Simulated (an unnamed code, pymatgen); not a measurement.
# TiB6: diffraction from a script

Wanted: positions, intensities and indices of the lines of TiB6. The structure is made up (other elements in a known structure type) and was relaxed with DFT (PBE) in that symmetry; it need not be stable.

Library: pymatgen 2026.9.24; kinematic powder X-ray diffraction, neutral independent atoms without anomalous dispersion, Lorentz-polarisation factor of an unpolarised beam without monochromator. For the neutron runs: kinematic powder neutron diffraction, constant wavelength, bound coherent scattering lengths of natural elements, Lorentz factor 1/(sin² θ cos θ), nuclear scattering alone.

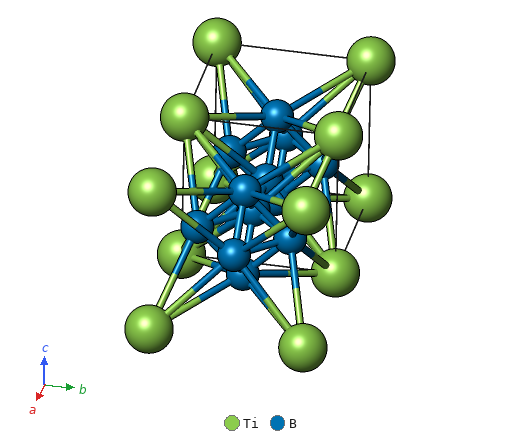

The cell (titanium green, boron blue).

## Run 1: Cu Kα1 X-rays, λ = 1.54056 Å

File sample.cif:

```cif
data_sample
_cell_length_a 4.05389
_cell_length_b 4.05389
_cell_length_c 4.05389
_cell_angle_alpha 90.0000
_cell_angle_beta 90.0000
_cell_angle_gamma 90.0000
_space_group_name_H-M_alt 'Pm-3m'
_space_group_IT_number 221
loop_
_space_group_symop_operation_xyz
  'x,y,z'
  '-x,-y,-z'
  '-y,x,z'
  'y,-x,-z'
  '-x,-y,z'
  'x,y,-z'
  'y,-x,z'
  '-y,x,-z'
  'x,-y,-z'
  '-x,y,z'
  '-y,-x,-z'
  'y,x,z'
  '-x,y,-z'
  'x,-y,z'
  'y,x,-z'
  '-y,-x,z'
  'z,x,y'
  '-z,-x,-y'
  'z,-y,x'
  '-z,y,-x'
  'z,-x,-y'
  '-z,x,y'
  'z,y,-x'
  '-z,-y,x'
  '-z,x,-y'
  'z,-x,y'
  '-z,-y,-x'
  'z,y,x'
  '-z,-x,y'
  'z,x,-y'
  '-z,y,x'
  'z,-y,-x'
  'y,z,x'
  '-y,-z,-x'
  'x,z,-y'
  '-x,-z,y'
  '-y,z,-x'
  'y,-z,x'
  '-x,z,y'
  'x,-z,-y'
  '-y,-z,x'
  'y,z,-x'
  '-x,-z,-y'
  'x,z,y'
  'y,-z,-x'
  '-y,z,x'
  'x,-z,y'
  '-x,z,-y'
loop_
_atom_site_label
_atom_site_type_symbol
_atom_site_fract_x
_atom_site_fract_y
_atom_site_fract_z
_atom_site_occupancy
  Ti1 Ti 0.000000 0.000000 0.000000 1
  B1 B 0.500000 0.500000 0.80201 1
```

File run.py:

```python
from pymatgen.analysis.diffraction.xrd import XRDCalculator
from pymatgen.core import Structure

s = Structure.from_file("sample.cif")
print(s.composition.formula, "|", len(s), "sites | density %.3f g/cm^3" % s.density)
calc = XRDCalculator(wavelength="CuKa1", debye_waller_factors={"Ti": 1.17, "B": 1.58})
pat = calc.get_pattern(s, two_theta_range=(10, 80))
print("2theta      d       I   hkl x multiplicity")
for tt, d, i, hkls in zip(pat.x, pat.d_hkls, pat.y, pat.hkls):
    if i >= 1:
        print("%7.3f %7.4f %7.2f  " % (tt, d, i) + " ".join("(" + " ".join(map(str, h["hkl"])) + ")x%d" % h["multiplicity"] for h in hkls))
```

```console
$ python run.py
```

```text
Ti1 B6 | 7 sites | density 2.810 g/cm^3
2theta      d       I   hkl x multiplicity
 21.907  4.0539   11.67  (1 0 0)x6
 31.176  2.8665  100.00  (1 1 0)x12
 38.429  2.3405   47.44  (1 1 1)x8
 44.670  2.0269   23.42  (2 0 0)x6
 50.286  1.8130   35.20  (2 1 0)x24
 55.476  1.6550    7.92  (2 1 1)x24
 65.018  1.4333    4.38  (2 2 0)x12
 69.505  1.3513   23.40  (2 2 1)x24 (3 0 0)x6
 73.864  1.2820   15.99  (3 1 0)x24
 78.129  1.2223    5.67  (3 1 1)x24
```

Time and hardware: 0.76 s on 4 threads of AMD EPYC 9B45 (Zen 5) (shared host), peak memory 0.16 GiB.

10 lines are printed; the strongest is 110 at 31.18° (d = 2.866 Å).

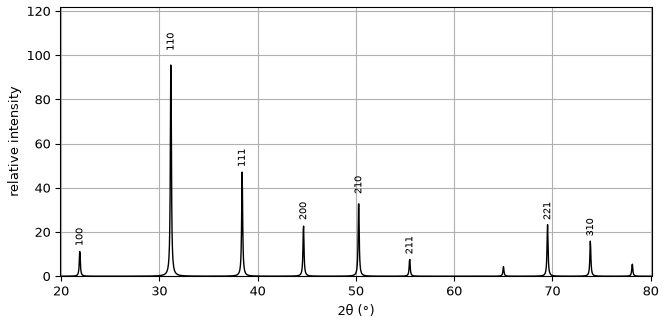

## Run 2: neutrons of λ = 1.494 Å (absorption by B left out)

Contents of run.py:

```python
from pymatgen.analysis.diffraction.neutron import NDCalculator
from pymatgen.core import Lattice, Structure

s = Structure.from_spacegroup(
    "Pm-3m", Lattice.cubic(4.05389),
    ["Ti", "B"],
    [[0, 0, 0],
     [0.5, 0.5, 0.80201]], tol=1e-3)
print(s.composition.formula, "|", len(s), "sites | density %.3f g/cm^3" % s.density)
calc = NDCalculator(wavelength=1.494)
pat = calc.get_pattern(s, two_theta_range=(10, 90))
rows = sorted(zip(pat.y, pat.x, pat.d_hkls, pat.hkls), key=lambda r: -r[0])[:25]
print("the strongest lines\n     I   2theta       d  hkl")
for i, tt, d, hkls in rows:
    print("%6.1f %8.3f %7.4f  " % (i, tt, d) + " ".join("(" + " ".join(map(str, h["hkl"])) + ")x%d" % h["multiplicity"] for h in hkls))
```

```console
$ python run.py
```

```text
Ti1 B6 | 7 sites | density 2.810 g/cm^3
the strongest lines
     I   2theta       d  hkl
 100.0   21.237  4.0539  (1 0 0)x6
  65.3   67.119  1.3513  (3 0 0)x6 (2 2 1)x24
  56.7   53.662  1.6550  (2 1 1)x24
  25.9   79.333  1.1703  (2 2 2)x8
  18.7   83.270  1.1243  (3 2 0)x24
  16.9   71.282  1.2820  (3 1 0)x24
   7.2   87.176  1.0834  (3 2 1)x48
   6.0   62.824  1.4333  (2 2 0)x12
   5.1   43.251  2.0269  (2 0 0)x6
   4.7   37.224  2.3405  (1 1 1)x8
   3.0   75.345  1.2223  (3 1 1)x24
   0.9   48.665  1.8130  (2 1 0)x24
   0.0   30.211  2.8665  (1 1 0)x12
```

Run time: 0.76 s on 4 threads of AMD EPYC 9B45 (Zen 5) (shared host), peak memory 0.17 GiB.

13 lines are printed; the strongest is 100 at 21.24° (d = 4.054 Å).

**Reading.** The cell of run 1 is cubic, Pm-3m. In the true structure no condition holds for general hkl: the lattice is primitive. The space group sets no further condition on zones or rows. Absences alone leave P23, Pm-3, P432, P-43m and Pm-3m; intensities must choose among them.

[Logs are printed without paths, hosts, clocks, repeated set-up lines and the standing remarks that a program may print on its own settings, such as how far it seeks lower states.]

[A formula made up here can match a known compound.]
